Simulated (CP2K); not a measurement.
# Guanidine: bond lengths and angles

Guanidine (CH₅N₃), its geometry optimised with PBE in CP2K. Hydrogen atoms carry no label.

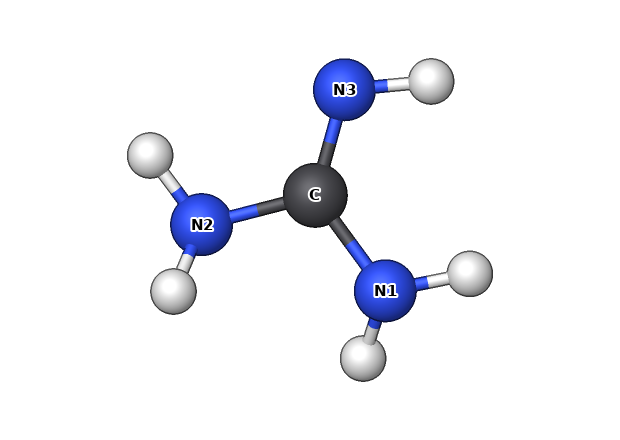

All atoms other than hydrogen lie in one plane, to within 0.01 Å. Among the bonds without hydrogen the shortest is a C–N bond with 1.290 Å, the longest an N–C bond with 1.400 Å.

| bond | length (Å) |
| --- | --- |
| N1–C | 1.400 |
| C–N2 | 1.398 |
| C–N3 | 1.290 |

| angle | degrees |
| --- | --- |
| N1–C–N2 | 112.3 |
| N1–C–N3 | 127.7 |
| N2–C–N3 | 120.0 |

Cost of the run (CP2K, relaxation, PBE, CH5N3, 9 atoms, basis TZV2P-MOLOPT): 1.7 min of wall time on 2 threads of Arm Neoverse V2, shared host.
